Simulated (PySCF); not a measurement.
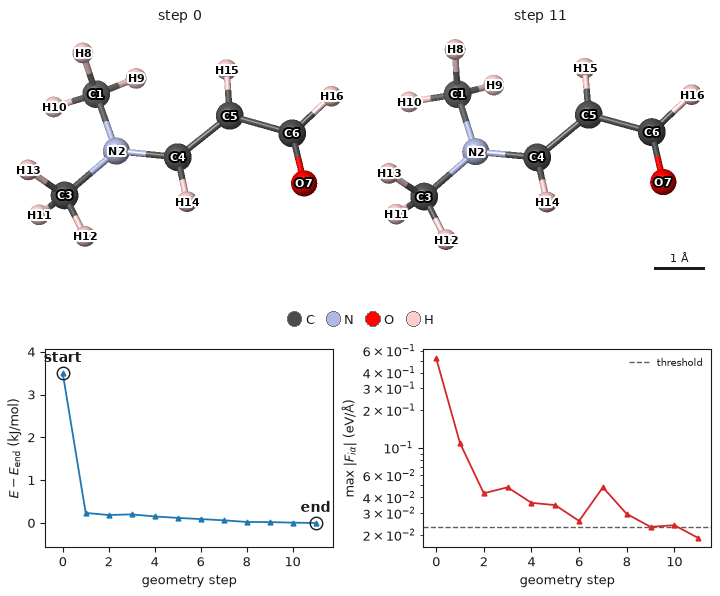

First and last geometry of a relaxation of C5H9NO, with the history of the run. The picture is a ball-and-stick view, seen at a tilt.

The start comes from GFN2-xTB.

Computed with PBE0-D3(BJ)/def2-SVP geometry optimisation, gas phase in PySCF. 

**Read the history and describe the run.**

It converged. Over 11 geometry steps the energy falls by 3.50 kJ/mol. Largest force component: 0.52 eV/Å at the start, 0.019 eV/Å at the end. H8 moves most after the best rigid fit: 0.26 Å. By element the largest moves are H 0.26 Å, O 0.04 Å, C 0.04 Å, N 0.02 Å. Near-neighbour distances that change, for instance: C5–C6 1.435 → 1.453 Å, C5–H15 1.077 → 1.091 Å, C4–H14 1.084 → 1.096 Å, C6–H16 1.110 → 1.121 Å. Among the angles between lasting bonds that change: C1–N2–C3 116.1° → 118.1°. The run took roughly 90 core-seconds on a shared host.
